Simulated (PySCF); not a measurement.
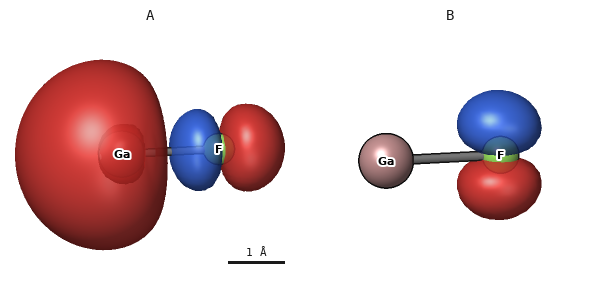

GaF. Two frontier orbitals, each drawn at the value that holds 80 % of its norm (red and blue are the two phases), in no order; of a degenerate pair one member is drawn.

The calculation used PySCF, PBE0/cc-pVDZ(-PP), non-relativistic Hamiltonian with scalar-relativistic core potentials where named, at a bond length of 1.807 Å.

Label each orbital by symmetry, say whether it is occupied, and order them by energy.

Orbital B: π, occupied, −9.97 eV; mainly on F (95 %).
Orbital A: σ, occupied, −7.78 eV; mainly on Ga (75 %).
